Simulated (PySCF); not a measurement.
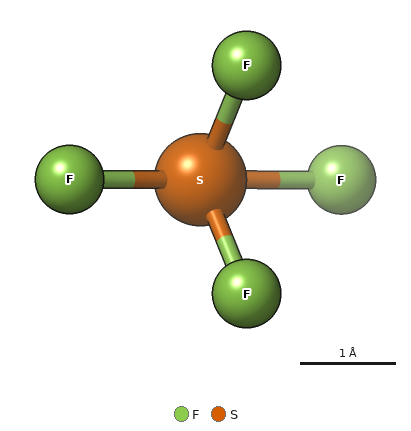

The input geometry (ball-and-stick view, seen at a tilt).

Run report: SF4, single-point calculation

SF4, multiplicity 3, computed with NEVPT2/STO-3G, ROHF (PySCF 2.14.0).

The geometry is that of the parent species in another charge or spin state. The geometry comes from this level: PBE0-D4/def2-TZVP.

## Input file (job.py)
```python
import numpy
from pyscf import gto, scf, mp, mcscf, mrpt

molecule = gto.M(
    atom='''
F     -1.060514    -0.430858     2.216271
S      0.120942    -0.675388    -0.459203
F      2.903942    -0.873053     0.928611
F     -2.721395    -0.146076    -1.621763
F      0.757024     2.125186    -1.064105
''',
    verbose=4,
    spin=2,
    unit='bohr',
    max_memory=1860,
    charge=0,
    basis='sto-3g',
)

myscf = scf.ROHF(molecule)
myscf.conv_tol = 1e-10
myscf.kernel()
if not myscf.converged:
    myscf = myscf.newton().run(myscf.mo_coeff, myscf.mo_occ)

pt = mp.MP2(scf.addons.convert_to_uhf(myscf)).run()
noons, natorbs = mcscf.addons.make_natural_orbitals(pt)
print('natural occupations', numpy.round(noons[:40], 4))
cas = mcscf.CASSCF(myscf, 4, 4)
cas.fix_spin_(ss=2.0)
cas.natorb = True
cas.kernel(natorbs)
e_pt2 = mrpt.NEVPT(cas).kernel()
e_tot = cas.e_tot + e_pt2
print('E = %.10f Eh' % e_tot)
```

Hardware: 1 thread of Arm Neoverse V1, 24 GiB of memory available, shared host.

Launched with:
```bash
OMP_NUM_THREADS=1 python job.py
```

## Log
```
PySCF version 2.14.0

[INPUT] num. atoms = 5
[INPUT] num. electrons = 52
[INPUT] charge = 0
[INPUT] spin (= nelec alpha-beta = 2S) = 2
[INPUT] symmetry False subgroup None
[INPUT] Mole.unit = bohr
[INPUT] Symbol           X                Y                Z      unit          X                Y                Z       unit  Magmom
[INPUT]  1 F     -0.561199840662  -0.228000234743   1.172800106423 AA   -1.060514000000  -0.430858000000   2.216271000000 Bohr   0.0
[INPUT]  2 S      0.063999750243  -0.357399938129  -0.242999762786 AA    0.120942000000  -0.675388000000  -0.459203000000 Bohr   0.0
[INPUT]  3 F      1.536699928233  -0.461999751525   0.491399779010 AA    2.903942000000  -0.873053000000   0.928611000000 Bohr   0.0
[INPUT]  4 F     -1.440100215912  -0.077300090262  -0.858200021113 AA   -2.721395000000  -0.146076000000  -1.621763000000 Bohr   0.0
[INPUT]  5 F      0.400599848920   1.124600000166  -0.563100116026 AA    0.757024000000   2.125186000000  -1.064105000000 Bohr   0.0

nuclear repulsion = 298.719046827521
number of shells = 17
number of NR pGTOs = 87
number of NR cGTOs = 29
basis = sto-3g
ecp = {}

******** <class 'pyscf.scf.rohf.ROHF'> ********
method = ROHF
initial guess = minao
damping factor = 0
level_shift factor = 0
DIIS = <class 'pyscf.scf.diis.CDIIS'>
diis_start_cycle = 1
diis_space = 8
diis_damp = 0
SCF conv_tol = 1e-10
SCF conv_tol_grad = None
SCF max_cycles = 50
direct_scf = True
direct_scf_tol = 1e-13
num. doubly occ = 25  num. singly occ = 2
Set gradient conv threshold to 1e-05
init E= -785.691037834691
  HOMO = 0.0867764975678125  LUMO = 0.180046168193095  gap/eV = 2.53800
cycle= 1 E= -784.615442444906  delta_E= 1.08  |g|= 0.547  |ddm|= 2.58
  HOMO = 0.0876595055431502  LUMO = 0.397919940446887  gap/eV = 8.44262
cycle= 2 E= -784.789507055796  delta_E= -0.174  |g|= 0.151  |ddm|= 0.995
  HOMO = 0.181804129714428  LUMO = 0.467346746055289  gap/eV = 7.77001
cycle= 3 E= -784.80370457299  delta_E= -0.0142  |g|= 0.036  |ddm|= 0.22
  HOMO = 0.194146219818279  LUMO = 0.474596252459202  gap/eV = 7.63143
cycle= 4 E= -784.805884353557  delta_E= -0.00218  |g|= 0.00789  |ddm|= 0.13
  HOMO = 0.193888522685942  LUMO = 0.474527988193918  gap/eV = 7.63659
cycle= 5 E= -784.806048177776  delta_E= -0.000164  |g|= 0.00232  |ddm|= 0.0373
  HOMO = 0.194881245584998  LUMO = 0.475343418263452  gap/eV = 7.63176
cycle= 6 E= -784.806062069756  delta_E= -1.39e-05  |g|= 0.000936  |ddm|= 0.0108
  HOMO = 0.194730186256363  LUMO = 0.475354697321987  gap/eV = 7.63618
cycle= 7 E= -784.806064427844  delta_E= -2.36e-06  |g|= 0.000332  |ddm|= 0.0045
  HOMO = 0.194796125474741  LUMO = 0.475388931177996  gap/eV = 7.63532
cycle= 8 E= -784.806064795408  delta_E= -3.68e-07  |g|= 8.47e-05  |ddm|= 0.00223
  HOMO = 0.194789524417085  LUMO = 0.475396478333731  gap/eV = 7.63570
cycle= 9 E= -784.806064811168  delta_E= -1.58e-08  |g|= 3.29e-05  |ddm|= 0.000378
  HOMO = 0.194783585927851  LUMO = 0.475397125702944  gap/eV = 7.63588
cycle= 10 E= -784.806064813612  delta_E= -2.44e-09  |g|= 1.84e-05  |ddm|= 0.000132
  HOMO = 0.194784826478515  LUMO = 0.475398020583621  gap/eV = 7.63587
cycle= 11 E= -784.806064814664  delta_E= -1.05e-09  |g|= 1.63e-05  |ddm|= 7.3e-05
  HOMO = 0.19478502487003  LUMO = 0.475398019094147  gap/eV = 7.63587
cycle= 12 E= -784.806064815581  delta_E= -9.17e-10  |g|= 1.69e-05  |ddm|= 6.17e-05
  HOMO = 0.194785063152605  LUMO = 0.475397949213131  gap/eV = 7.63587
cycle= 13 E= -784.806064813063  delta_E= 2.52e-09  |g|= 1.54e-05  |ddm|= 0.000174
  HOMO = 0.194785268550507  LUMO = 0.475398307475856  gap/eV = 7.63587
cycle= 14 E= -784.806064805792  delta_E= 7.27e-09  |g|= 7.83e-06  |ddm|= 0.000722
  HOMO = 0.19478506643579  LUMO = 0.475398177121125  gap/eV = 7.63587
cycle= 15 E= -784.806064803919  delta_E= 1.87e-09  |g|= 5.04e-06  |ddm|= 0.000488
  HOMO = 0.194785234673419  LUMO = 0.475397884338252  gap/eV = 7.63586
cycle= 16 E= -784.806064803987  delta_E= -6.82e-11  |g|= 4.51e-06  |ddm|= 4.64e-05
  HOMO = 0.194785190810653  LUMO = 0.47539802720547  gap/eV = 7.63586
```

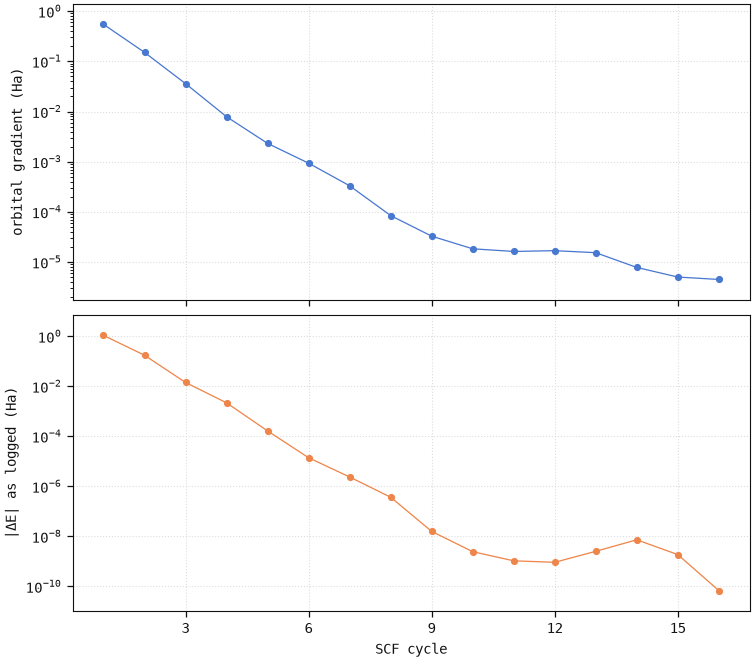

Convergence of the self-consistent field: orbital gradient and size of the energy change against the SCF cycle. The residual falls almost steadily, with no more than small rises.

```
Extra cycle  E= -784.806064804059  delta_E= -7.19e-11  |g|= 3.65e-06  |ddm|= 2.74e-05
converged SCF energy = -784.806064804059

******** <class 'pyscf.mp.ump2.UMP2'> ********
nocc = (np.int64(27), np.int64(25)), nmo = (29, 29)
E(UMP2) = -784.90187344303  E_corr = -0.0958086389704628
E(SCS-UMP2) = -784.909514712336  E_corr = -0.103449908276632
E_corr(same-spin) = -0.0132928367168346
E_corr(oppo-spin) = -0.0825158022536282
natural occupations [2.     2.     2.     2.     2.     2.     2.     2.     2.     1.9995
 1.9995 1.9993 1.9992 1.9991 1.9989 1.9978 1.9977 1.9974 1.9974 1.9973
 1.9967 1.9948 1.9844 1.9822 1.9753 1.0088 1.0043 0.0369 0.0336]

******** <class 'pyscf.mcscf.mc1step.CASSCF'> ********
CAS (3e+1e, 4o), ncore = 24, nvir = 1
max_cycle_macro = 50
max_cycle_micro = 4
conv_tol = 1e-07
conv_tol_grad = None
orbital rotation max_stepsize = 0.02
orbital rotation threshold for CI restart = 0.01
augmented hessian ah_max_cycle = 30
augmented hessian ah_conv_tol = 1e-12
augmented hessian ah_linear dependence = 1e-14
augmented hessian ah_level shift = 1e-08
augmented hessian ah_start_tol = 2.5
augmented hessian ah_start_cycle = 3
augmented hessian ah_grad_trust_region = 3
kf_trust_region = 3
kf_interval = 4
ci_response_space = 4
ci_grad_trust_region = 3
with_dep4 0
natorb = True
canonicalization = True
sorting_mo_energy = False
ao2mo_level = 2
internal_rotation = False
******** <class 'pyscf.fci.addons.SpinPenaltyFCISolver'> ********
max. cycles = 50
conv_tol = 1e-08
davidson only = True
linear dependence = 1e-12
level shift = 0.001
max iter space = 12
nroots = 1
pspace_size = 400
spin = None
CASCI E = -784.806961459035  S^2 = 2.0000000
Set conv_tol_grad to 0.000316228
macro iter   1 ( 21 JK    4 micro), CASSCF E = -784.807152353468  dE = -1.90894433e-04  S^2 = 2.0000000
               |grad[o]|=0.00756  |grad[c]|=0.0119  |ddm|=0.00118  |maxRot[o]|=0.199
macro iter   2 ( 21 JK    4 micro), CASSCF E = -784.808951972568  dE = -1.79961910e-03  S^2 = 2.0000000
               |grad[o]|=0.00364  |grad[c]|=0.0261  |ddm|=0.0232  |maxRot[o]|=0.189
macro iter   3 ( 21 JK    4 micro), CASSCF E = -784.818594876392  dE = -9.64290382e-03  S^2 = 2.0000000
               |grad[o]|=0.00927  |grad[c]|=0.0192  |ddm|=0.0302  |maxRot[o]|=0.315
macro iter   4 ( 21 JK    4 micro), CASSCF E = -784.832361625024  dE = -1.37667486e-02  S^2 = 2.0000000
               |grad[o]|=0.0238  |grad[c]|=0.018  |ddm|=0.0205  |maxRot[o]|=0.315
macro iter   5 ( 21 JK    4 micro), CASSCF E = -784.846401460117  dE = -1.40398351e-02  S^2 = 2.0000000
               |grad[o]|=0.0268  |grad[c]|=0.0174  |ddm|=0.0265  |maxRot[o]|=0.315
macro iter   6 ( 21 JK    4 micro), CASSCF E = -784.855784414627  dE = -9.38295451e-03  S^2 = 2.0000000
               |grad[o]|=0.0218  |grad[c]|=0.014  |ddm|=0.0328  |maxRot[o]|=0.315
macro iter   7 ( 18 JK    4 micro), CASSCF E = -784.857334836423  dE = -1.55042180e-03  S^2 = 2.0000000
               |grad[o]|=0.009  |grad[c]|=0.00604  |ddm|=0.0365  |maxRot[o]|=0.157
macro iter   8 ( 16 JK    3 micro), CASSCF E = -784.857395514755  dE = -6.06783327e-05  S^2 = 2.0000000
               |grad[o]|=0.00212  |grad[c]|=0.00114  |ddm|=0.000847  |maxRot[o]|=0.0341
macro iter   9 (  9 JK    2 micro), CASSCF E = -784.857396661154  dE = -1.14639920e-06  S^2 = 2.0000000
               |grad[o]|=0.000427  |grad[c]|=6.5e-05  |ddm|=0.000359  |maxRot[o]|=0.0024
macro iter  10 (  1 JK    1 micro), CASSCF E = -784.857396662123  dE = -9.68384484e-10  S^2 = 2.0000000
               |grad[o]|=2.56e-05  |grad[c]|=2.07e-05  |ddm|=4.65e-05  |maxRot[o]|=    0
1-step CASSCF converged in  10 macro (170 JK  34 micro) steps
CASSCF canonicalization
Natural occ [1.93298621 1.00000768 0.99999232 0.06701379]
Natural orbital (expansion on meta-Lowdin AOs) in CAS space
               #1        #2        #3        #4
0 F 1s          -0.00000  -0.00163  -0.00175   0.00000
0 F 2s          -0.00001   0.08759   0.09479  -0.00002
0 F 2px          0.13724   0.13090   0.09048   0.11507
0 F 2py         -0.01772  -0.04535  -0.14841  -0.01488
0 F 2pz          0.06228  -0.30162  -0.24187   0.05223
1 S 1s           0.00000   0.00045  -0.00045   0.00000
1 S 2s          -0.00000  -0.00412   0.00413  -0.00000
1 S 3s           0.00011   0.19825  -0.19846   0.00005
1 S 2px          0.01177  -0.00473  -0.00386   0.01670
1 S 2py         -0.00152  -0.00363  -0.00844  -0.00216
1 S 2pz          0.00534   0.00939   0.00612   0.00757
1 S 3px         -0.50412   0.24425   0.18248  -0.67193
1 S 3py          0.06509   0.12734   0.47245   0.08689
1 S 3pz         -0.22860  -0.50239  -0.26785  -0.30460
2 F 1s          -0.00143   0.00071  -0.00071  -0.00268
2 F 2s           0.06717  -0.01554   0.01557   0.13639
2 F 2px          0.42350   0.32742  -0.38035  -0.37675
2 F 2py          0.13992   0.05227  -0.12670  -0.01050
2 F 2pz          0.34363   0.31358  -0.21796  -0.21690
3 F 1s           0.00143   0.00071  -0.00071   0.00268
3 F 2s          -0.06715  -0.01555   0.01557  -0.13639
3 F 2px          0.49496  -0.42991   0.37692  -0.39848
3 F 2py         -0.25852   0.15008  -0.22450   0.11066
3 F 2pz          0.07284  -0.02983   0.12542  -0.13459
4 F 1s          -0.00000   0.00174   0.00163   0.00000
4 F 2s          -0.00001  -0.09468  -0.08752  -0.00002
4 F 2px          0.13723   0.01154   0.06515   0.11509
4 F 2py         -0.01768   0.29159   0.32089  -0.01481
4 F 2pz          0.06222   0.05765  -0.05229   0.05215
<CAS-nat-orb|mo-hf>  25     15      -0.65656394
<CAS-nat-orb|mo-hf>  25     19      -0.50810189
<CAS-nat-orb|mo-hf>  25     24       0.53703845
<CAS-nat-orb|mo-hf>  26     26      -0.70071684
<CAS-nat-orb|mo-hf>  26     27      -0.70701800
<CAS-nat-orb|mo-hf>  27     26       0.70059831
<CAS-nat-orb|mo-hf>  27     27      -0.70713445
<CAS-nat-orb|mo-hf>  28     28      -0.99990242
CASSCF energy = -784.857396662123
CASCI E = -784.857396662123  E(CI) = -3.80247350306206  S^2 = 2.0000000

******** <class 'pyscf.mrpt.nevpt2.NEVPT'> ********
NEVPT2 (3e+1e, 4o), ncore = 24, nvir = 1
root = 0
Natural occ [1.93298621 1.00000768 0.99999232 0.06701379]
Natural orbital (expansion on meta-Lowdin AOs) in CAS space
               #1        #2        #3        #4
0 F 1s          -0.00000  -0.00163  -0.00175   0.00000
0 F 2s          -0.00001   0.08759   0.09479  -0.00002
0 F 2px          0.13724   0.13090   0.09048   0.11507
0 F 2py         -0.01772  -0.04535  -0.14841  -0.01488
0 F 2pz          0.06228  -0.30162  -0.24187   0.05223
1 S 1s           0.00000   0.00045  -0.00045   0.00000
1 S 2s          -0.00000  -0.00412   0.00413  -0.00000
1 S 3s           0.00011   0.19825  -0.19846   0.00005
1 S 2px          0.01177  -0.00473  -0.00386   0.01670
1 S 2py         -0.00152  -0.00363  -0.00844  -0.00216
1 S 2pz          0.00534   0.00939   0.00612   0.00757
1 S 3px         -0.50412   0.24425   0.18248  -0.67193
1 S 3py          0.06509   0.12734   0.47245   0.08689
1 S 3pz         -0.22860  -0.50239  -0.26785  -0.30460
2 F 1s          -0.00143   0.00071  -0.00071  -0.00268
2 F 2s           0.06717  -0.01554   0.01557   0.13639
2 F 2px          0.42350   0.32742  -0.38035  -0.37675
2 F 2py          0.13992   0.05227  -0.12670  -0.01050
2 F 2pz          0.34363   0.31358  -0.21796  -0.21690
3 F 1s           0.00143   0.00071  -0.00071   0.00268
3 F 2s          -0.06715  -0.01555   0.01557  -0.13639
3 F 2px          0.49496  -0.42991   0.37692  -0.39848
3 F 2py         -0.25852   0.15008  -0.22450   0.11066
3 F 2pz          0.07284  -0.02983   0.12542  -0.13459
4 F 1s          -0.00000   0.00174   0.00163   0.00000
4 F 2s          -0.00001  -0.09468  -0.08752  -0.00002
4 F 2px          0.13723   0.01154   0.06515   0.11509
4 F 2py         -0.01768   0.29159   0.32089  -0.01481
4 F 2pz          0.06222   0.05765  -0.05229   0.05215
<CAS-nat-orb|mo-hf>  25     15      -0.65656394
<CAS-nat-orb|mo-hf>  25     19      -0.50810189
<CAS-nat-orb|mo-hf>  25     24       0.53703845
<CAS-nat-orb|mo-hf>  26     26      -0.70071684
<CAS-nat-orb|mo-hf>  26     27      -0.70701800
<CAS-nat-orb|mo-hf>  27     26       0.70059831
<CAS-nat-orb|mo-hf>  27     27      -0.70713445
<CAS-nat-orb|mo-hf>  28     28      -0.99990242
Sr    (-1)',   E = -0.00091392703125
Si    (+1)',   E = -0.00687312324988
Sijrs (0)  ,   E = -0.01377725313049
Sijr  (+1) ,   E = -0.01818143557152
Srsi  (-1) ,   E = -0.00501139949642
Srs   (-2) ,   E = -0.00002790755504
Sij   (+2) ,   E = -0.00589487460186
Sir   (0)' ,   E = -0.01620662677584
Nevpt2 Energy = -0.066886547412306
E = -784.9242832095 Eh
```

## Results in brief

```tsv
quantity	value
outcome	converged
total energy	−784.924283 hartree
SCF energy	−784.806065 hartree
correlation energy	−0.118218 hartree
basis functions	29
⟨S²⟩	2.000
wall time	1.7 s
peak memory	0.12 GiB
```
